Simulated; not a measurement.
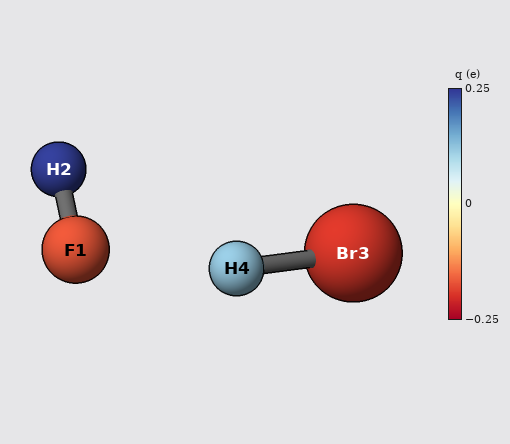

Atoms are coloured by their Mulliken charges. The computed structure is the end point of a PBE-D4/def2-SVP optimisation. No frequency run is at hand to confirm it as a minimum. Method: RKS PBE-D4/def2-SVP.

Give the Mulliken charges atom by atom.

```csv
atom,value (e)
F1,−0.17
H2,0.24
Br3,−0.19
H4,0.12
```

Mulliken values depend strongly on the basis set and can even reverse the polarity of a bond.

The run behind this (4 atoms in its input) took 4.2 s of wall time on 2 threads (processor not recorded). The program was a development build.
